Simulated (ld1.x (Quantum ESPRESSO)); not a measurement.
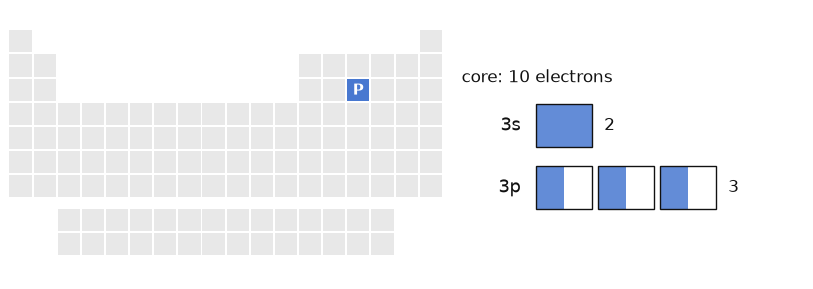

Left, the place of phosphorus in the periodic table; right, the valence shells of the reference configuration: a box for each of the 2l + 1 orbitals, shaded by the share of the shell that is filled, with the electron count at the right.

P: pseudopotential generation

Phosphorus (P, Z = 15), core [Ne], reference valence 3s2 3p3, valence charge 5. Level asked for: PAW potential, PBEsol, scalar-relativistic, made with ld1.x (Quantum ESPRESSO) 7.5.

### The input
```
 &input
   title='P', zed=15., rel=1, dft='PBESOL', iswitch=3,
   config='[Ne] 3s2 3p3',
   nld=2, rlderiv=2.15, eminld=-3.0, emaxld=5.0, deld=0.02
 /
 &inputp
   pseudotype=3, lpaw=.true., tm=.true., lloc=-1, rcloc=1.15,
   nlcc=.true., new_core_ps=.true.,
   which_augfun='BESSEL', rmatch_augfun=0.85,
   file_pseudopw='P.UPF', file_wfcaegen='ae.wfc', file_wfcncgen='nc.wfc', file_beta='beta', file_chi='chi', file_wfcusgen='us.wfc'
 /
4
3S  1  0   2.00   0.00  1.60  1.95  0.0
3S  1  0   0.00   4.25  1.60  1.95  0.0
3P  2  1   3.00   0.00  1.15  1.35  0.0
3P  2  1   0.00   2.85  1.15  1.35  0.0
 &test
   configts(1)='3s2 3p3'
 /
```

Hardware: 1 CPU thread, shared host.

Run as:
```bash
ld1.x < P.in > P.out
```

### The program's output
```
     Program LD1 v.7.5
     --------------------------- All-electron run ----------------------------

     P
     scalar relativistic calculation

     atomic number is 15.00
     dft =PBESOL   lsd =0 sic =0 latt =0  beta=0.20 tr2=1.0E-14
     Exchange-correlation= PBESOL
                           (   1   4  10   8   0   0   0)
     mesh =1147 r(mesh) = 101.18493 a.u. xmin = -7.00 dx = 0.01250
     1 Ry =  13.60569312 eV, c = 137.03599908

     n l     nl                  e(Ry)          e(Ha)          e(eV)
     1 0     1S 1( 2.00)      -152.8972       -76.4486     -2080.2726
     2 0     2S 1( 2.00)       -12.7571        -6.3785      -173.5690
     2 1     2P 1( 6.00)        -9.1382        -4.5691      -124.3309
     3 0     3S 1( 2.00)        -1.0229        -0.5114       -13.9170
     3 1     3P 1( 3.00)        -0.4027        -0.2014        -5.4796

     final scf error:  1.5E-15 reached in  22 iterations

     Etot =    -682.627528 Ry,    -341.313764 Ha,   -9287.620663 eV

     Ekin =     684.620664 Ry,     342.310332 Ha,    9314.738660 eV
     Encl =   -1629.358797 Ry,    -814.679399 Ha,  -22168.555779 eV
     Eh   =     306.879675 Ry,     153.439837 Ha,    4175.310679 eV
     Exc  =     -44.769070 Ry,     -22.384535 Ha,    -609.114222 eV

     normalization and overlap integrals

     s(1S/1S) =  1.000000  <r> =   0.1037  <r2> =    0.0145  r(max) =   0.0675
     s(2S/2S) =  1.000000  <r> =   0.5205  <r2> =    0.3231  r(max) =   0.4187
     s(2P/2P) =  1.000000  <r> =   0.4857  <r2> =    0.2962  r(max) =   0.3559
     s(3S/3S) =  1.000000  <r> =   1.8976  <r2> =    4.1944  r(max) =   1.5753
     s(3P/3P) =  1.000000  <r> =   2.3706  <r2> =    6.7667  r(max) =   1.8302

     ------------------------ End of All-electron run ------------------------

     --------------------- Generating PAW atomic setup --------------------

      Generating local potential from pseudized AE potential:
      Matching radius rcloc =   1.1500

      Local pseudo, rcloc= 1.153 Estimated cut-off energy=    17.77 Ry

      Computing core charge for nlcc:

       r > 0.99 : true rho core
      Core charge pseudized with two Bessel functions
      Integrated core pseudo-charge :   4.51
      Wfc-us  3S rcutus= 1.948  Estimated cut-off energy=    12.48 Ry
      Wfc-us  3S rcutus= 1.948  Estimated cut-off energy=    28.20 Ry
      Wfc-us  3P rcutus= 1.339  Estimated cut-off energy=    39.49 Ry
      Wfc-us  3P rcutus= 1.339  Estimated cut-off energy=    44.39 Ry

     Required augmentation: BESSEL   radius:    0.850000
     Suggested rho cutoff for augmentation:  74.75 Ry

 %%%%%%%%%%%%%%%%%%%%%%%%%%%%%%%%%%%%%%%%%%%%%%%%%%%%%%%%%%%%%%%%%%%%%%%%%%%%%%
     Error in routine new_paw_hamiltonian (1):
     negative rho
 %%%%%%%%%%%%%%%%%%%%%%%%%%%%%%%%%%%%%%%%%%%%%%%%%%%%%%%%%%%%%%%%%%%%%%%%%%%%%%

     stopping ...
```

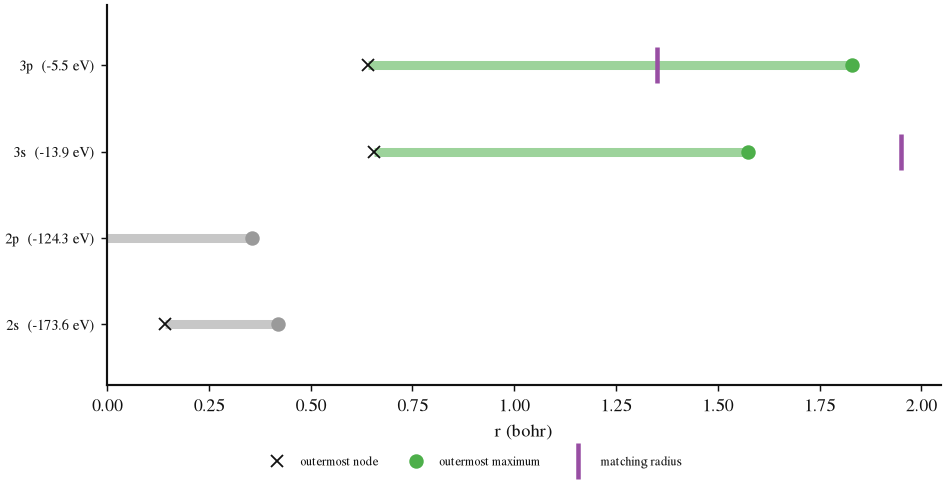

Outer shells of the all-electron reference atom: each bar runs from the outermost node (or the nucleus) to the outermost maximum of u(r); the tick is the radius chosen for the pseudo-wave. Shells without a tick have no pseudo-wave of their own. Levels, nodes and maxima are from ld1.x, scalar-relativistic.

- Radii against the shells: 3s: 1.95 bohr, outside the maximum; 3p: 1.35 bohr, between node and maximum.

### Outcome

- outcome: ended with an error
- wall time: 0.63 s

### Diagnosis

The generator stopped with the message “new_paw_hamiltonian: negative rho”. In words: the spherical valence density built from the smooth waves and the augmentation charge turned negative at some radius.
